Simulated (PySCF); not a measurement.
## C₄H₁₃AlN₂: NMR shielding calculation

The run: NMR shielding calculation of C₄H₁₃AlN₂, SMILES C=[N][AlH2-][N+](C)(C)C. Method and program: GIAO LDA/IGLO-II NMR shielding, non-relativistic, gas phase (PySCF 2.14.0).

The geometry comes from this level: GFN2-xTB. It belongs to a series of runs on one base structure; here: LDA/IGLO-II; grid level 4; level_shift 0.3. Figures and captions count atoms from 1; the log counts them from 0 in places.

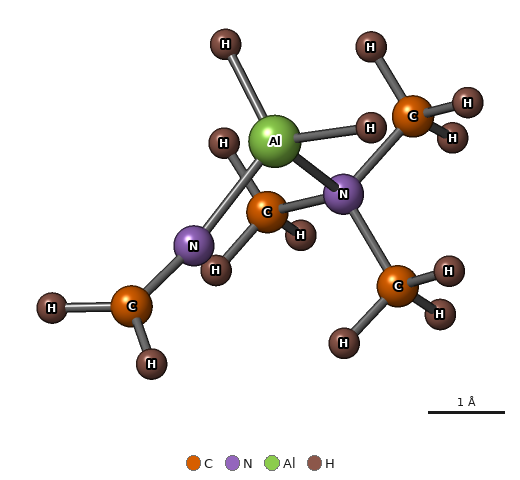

Figure 1. The input geometry (ball-and-stick view, seen at a tilt). Sticks mark near contacts. Bond lengths as drawn: Al–H 1.56 Å, Al–N 1.79 to 2.06 Å, C–H 1.09 to 1.10 Å and C–N 1.24 to 1.45 Å.

**Input file**
```
{"job": {"kind": "nmr", "xc": "LDA", "basis": "IGLO-II", "pop": false, "grid": 4, "scf": {"level_shift": 0.3}}, "charge": 0, "multiplicity": 1}
C      3.232599    -0.539461     0.666913
N      2.117359     0.009127     0.736209
Al     0.708331     1.061402     1.070544
N     -0.739404     0.051061     0.015035
C     -1.977419     0.790159     0.190089
C     -0.367126     0.015699    -1.387124
C     -0.872671    -1.290147     0.552936
H      3.555354    -1.323778     1.364731
H      3.968428    -0.298085    -0.111925
H      0.624926     2.429076     0.318437
H      0.059159     0.975733     2.489756
H     -2.202988     0.855706     1.253859
H     -2.814547     0.313559    -0.331608
H     -1.842205     1.802134    -0.189496
H      0.562517    -0.540570    -1.492771
H     -0.190290     1.035639    -1.727700
H     -1.144092    -0.447921    -2.005076
H     -1.065901    -1.220642     1.623108
H      0.066671    -1.822177     0.413783
H     -1.683849    -1.845835     0.069462
```

The first line tells a small driver script what to run in PySCF; the rest is the geometry in Å.

Machine: 1 CPU thread, shared host.

Launch command:
```bash
OMP_NUM_THREADS=1 python <driver script> task.json out
```

**What the program printed**
```
final grid: 403080 points
cycle   1  E = -508.6741486180  dE =  3.492e-01  |g| = 6.700e-01  |ddm| = 3.114e+00
cycle   2  E = -508.6421295127  dE =  3.202e-02  |g| = 8.469e-01  |ddm| = 1.108e+00
cycle   3  E = -508.7644315572  dE = -1.223e-01  |g| = 2.680e-01  |ddm| = 3.167e-01
cycle   4  E = -508.7805055075  dE = -1.607e-02  |g| = 6.380e-02  |ddm| = 1.834e-01
cycle   5  E = -508.7816373757  dE = -1.132e-03  |g| = 1.269e-02  |ddm| = 6.083e-02
cycle   6  E = -508.7817003075  dE = -6.293e-05  |g| = 4.421e-03  |ddm| = 2.056e-02
cycle   7  E = -508.7817077762  dE = -7.469e-06  |g| = 1.684e-03  |ddm| = 7.957e-03
cycle   8  E = -508.7817089824  dE = -1.206e-06  |g| = 7.102e-04  |ddm| = 2.892e-03
cycle   9  E = -508.7817092276  dE = -2.452e-07  |g| = 2.806e-04  |ddm| = 1.322e-03
cycle  10  E = -508.7817092793  dE = -5.173e-08  |g| = 1.474e-04  |ddm| = 6.313e-04
cycle  11  E = -508.7817092935  dE = -1.419e-08  |g| = 9.177e-05  |ddm| = 3.304e-04
cycle  12  E = -508.7817092982  dE = -4.661e-09  |g| = 5.270e-05  |ddm| = 1.795e-04
cycle  13  E = -508.7817092997  dE = -1.571e-09  |g| = 2.052e-05  |ddm| = 1.033e-04
cycle  14  E = -508.7817093001  dE = -3.845e-10  |g| = 1.279e-05  |ddm| = 6.175e-05
level shift removed, Fock matrix diagonalised once more
converged SCF energy = -508.7817093001

GIAO shielding tensors (ppm)
atom      isotropic    diamagn.    paramagn.     s11        s22        s33       span
  0 C       -1.179     250.985    -252.164    -70.787    -49.210    116.460    187.247
  1 N     -270.640     327.986    -598.626   -904.919   -214.112    307.112   1212.031
  2 Al     394.679     799.240    -404.560    315.876    406.735    461.427    145.550
  3 N      220.166     312.066     -91.900    198.094    227.880    234.525     36.431
  4 C      134.454     244.469    -110.014    106.856    108.893    187.614     80.758
  5 C      132.876     246.198    -113.322    106.846    108.571    183.212     76.367
  6 C      132.918     245.588    -112.670    107.372    108.268    183.113     75.741
  7 H       21.058      28.845      -7.787     19.395     20.699     23.080      3.686
  8 H       21.060      29.157      -8.097     19.395     20.666     23.118      3.723
  9 H       25.957      30.345      -4.388     23.251     24.396     30.223      6.972
 10 H       25.968      30.297      -4.329     23.265     24.384     30.254      6.989
 11 H       28.402      30.120      -1.718     24.607     26.352     34.247      9.640
 12 H       29.574      29.944      -0.370     26.731     27.135     34.856      8.125
 13 H       28.432      30.053      -1.621     24.671     26.354     34.270      9.598
 14 H       28.945      31.714      -2.768     24.248     27.681     34.907     10.659
 15 H       28.570      31.240      -2.670     24.327     26.577     34.805     10.477
 16 H       29.606      31.115      -1.508     26.513     27.115     35.191      8.679
 17 H       28.579      30.950      -2.371     24.341     26.566     34.830     10.489
 18 H       28.919      31.315      -2.395     24.214     27.674     34.870     10.656
 19 H       29.617      30.805      -1.188     26.524     27.135     35.191      8.667
```

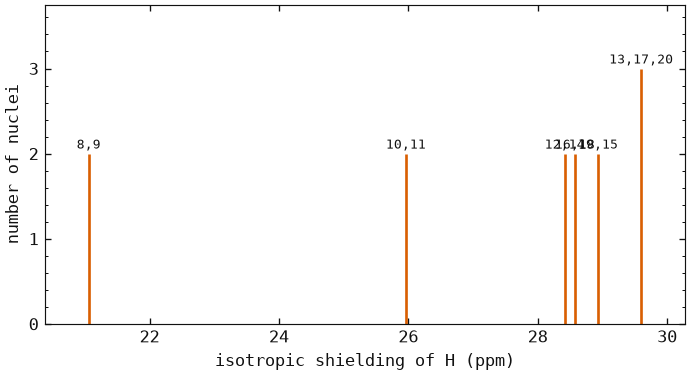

Figure 2. Isotropic shieldings of the hydrogen nuclei in this fixed geometry, labelled by atom number; shielding grows to the right, so chemical shift grows to the left. The least shielded is H8 (21.1 ppm), the most shielded H20 (29.6 ppm).

**Summary**

- outcome: converged
- total energy: −508.781709 hartree
- HOMO: −4.15 eV
- LUMO: −1.76 eV
- dipole moment: 4.39 D
- isotropic shielding, C: −1.2 to 134.5 ppm
- isotropic shielding, N: −270.6 to 220.2 ppm
- isotropic shielding, Al: 394.7 ppm
- isotropic shielding, H: 21.1 to 29.6 ppm
- wall time: 66 s
- peak memory: 0.85 GiB

Settings chosen away from the usual ones: LDA/IGLO-II; grid level 4; level_shift 0.3.

Hardware: one thread of Arm Neoverse V1. The machine was shared with other jobs.
